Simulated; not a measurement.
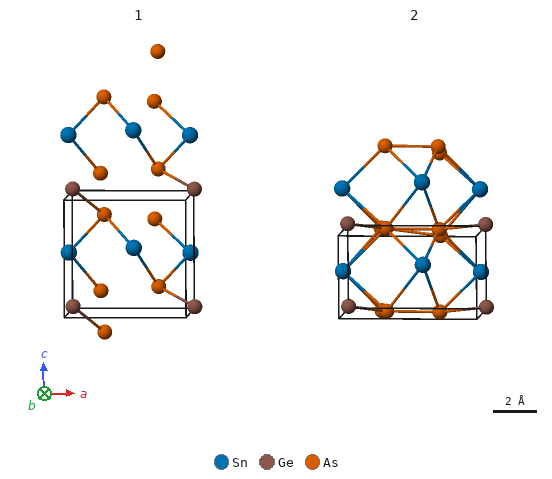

Two geometries of solid Sn2GeAs4 (built on the K2PdCl4-123 type type), drawn at one scale. One is the start of a relaxation, the other its converged end. The picture is a ball-and-stick view of the cell of the calculation, repeated 1 × 1 × 2 with one cell outlined, seen from a free direction.

The calculation used an electronic-structure code, DFT, PBEsol, plane waves, PAW. Settings: plane-wave cutoff 420 eV; k-point mesh 4 × 4 × 4; occupations fermi dirac; smearing width 0.05 eV; no spin polarisation; cell and atoms relaxed; force threshold 0.01 eV/Å; at most 120 steps.

Q: Which geometry has the lower energy?

A: Structure 1 is the relaxed one. Case: shaken. After 21 accepted moves (24 points after the start) the energy has fallen by 1.925 eV per cell of the calculation. Largest force component: 0.69 eV/Å at the start, 0.00031 eV/Å at the end. The pressure goes from 0.31 to 0.00 GPa. At 3 points the geometry stayed and the basis and grid were re-selected for the new cell (energy shift of 0.119 eV per cell of the calculation at most each time). The atom that moves furthest relative to the cell is an As atom (1.19 Å roughly along [1 0 3]). Largest moves by element: As 1.19 Å, Sn 0.24 Å, Ge 0.12 Å. The drawn cell changes as follows: a 6.475 → 5.713 Å (−11.8 %), b 6.504 → 5.713 Å (−12.2 %), c 3.888 → 5.525 Å (+42.1 %), α 89.5° → 90.0°, β 90.6° → 90.0°, γ 90.2° → 90.0°; the volume changes by +10.1 %. Among the contacts that change: As–Sn 2.749 → 4.339 Å, As–Sn 3.006 → 4.339 Å, As–Sn 3.051 → 4.339 Å, As–Sn 3.183 → 4.339 Å. Near contacts open, among them: As–Sn (2.75 → 4.34 Å), As–Sn (3.01 → 4.34 Å), As–Sn (3.05 → 4.34 Å), As–Sn (3.06 → 4.34 Å). Bond angles that change, for instance: As–Ge–As 173.8° → 129.0°, As–Ge–As 170.7° → 129.0°, Sn–As–Ge 74.0° → 101.5°. The space group (tolerance 0.01 Å) goes from P1 (No. 1) to P-42m (No. 111).

Cost: the PBEsol relaxation behind this (7 atoms in its input) needed 5.6 min of wall time on 4 threads of Arm Neoverse V1, with a peak memory of 0.75 GiB. The command was `dft run input.yaml --threads 4 --pin off --max-ram 4608MiB --backend cpu --events-out ev --progress --plain --runs-dir out`. The host was shared, so the time is rough. The program was a development build.
